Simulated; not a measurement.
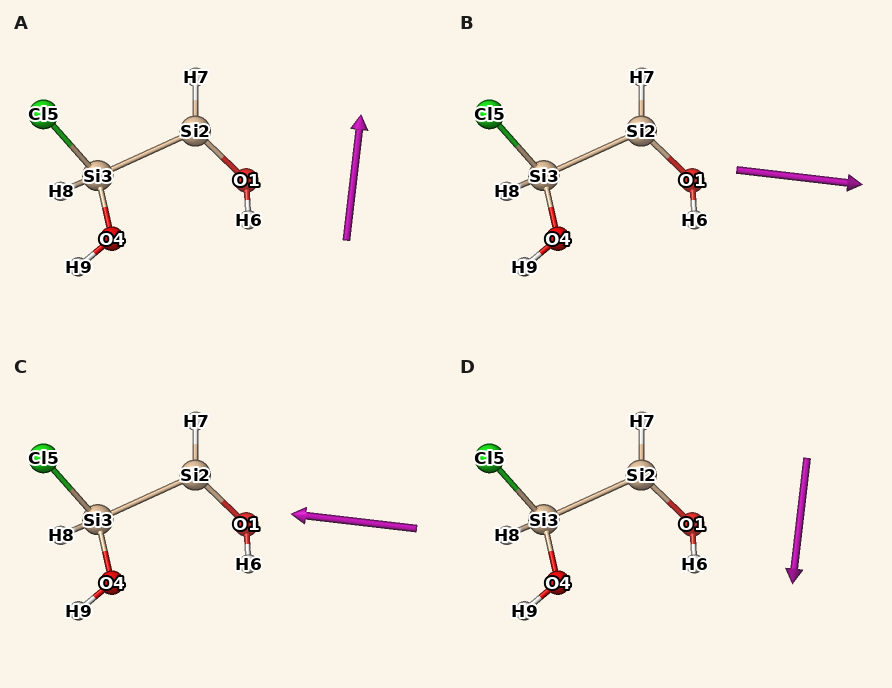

The same molecule four times, each with an arrow. The species is neutral and a spin doublet. Computed geometry: PBE0-D4/def2-TZVP optimisation. No frequency run is at hand to confirm it as a minimum. Level of theory: UKS r2SCAN-D4/def2-TZVPP.

**Which arrow points along the dipole moment, from the negative to the positive end?**

D. The dipole moment is 2.24 D; it points from the side of H7 to the side of H9 (the outermost atoms at the two ends).

Timing: the r2SCAN-D4/def2-TZVPP single point behind this (9 atoms in its input) took 12 s on 2 threads of AMD EPYC 7R13. The host was shared, so the time is rough. The program was a development build.
